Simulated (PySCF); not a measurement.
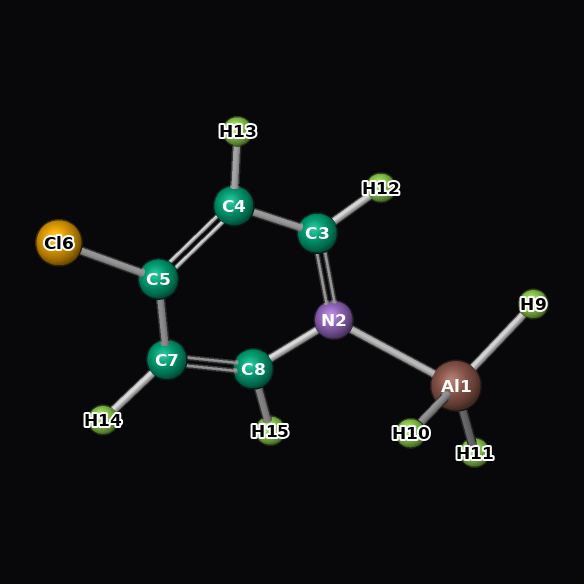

The questions are on isotropic NMR shieldings of the H atoms. Geometry: a frame of a GFN2-xTB molecular-dynamics simulation, not a minimum. Method: GIAO PBE0/pcSseg-1 NMR shielding, non-relativistic, gas phase (PySCF 2.14.0).

> Which H atom is the most shielded (lowest chemical shift)?

H9 (27.54 ppm).

> Which H atom is the least shielded (highest chemical shift)?

H15 (21.70 ppm).

> How wide is the range of H shifts?

5.84 ppm.

List the isotropic NMR shieldings of the H atoms.

```json
{"atom": "H9", "σ (ppm)": "27.54"}
{"atom": "H10", "σ (ppm)": "26.72"}
{"atom": "H11", "σ (ppm)": "25.52"}
{"atom": "H12", "σ (ppm)": "23.60"}
{"atom": "H13", "σ (ppm)": "24.09"}
{"atom": "H14", "σ (ppm)": "22.44"}
{"atom": "H15", "σ (ppm)": "21.70"}
```

Timing: the PBE0/pcSseg-1 NMR shielding run behind this (15 atoms in its input) took 66 s of wall time on one thread (processor not recorded).
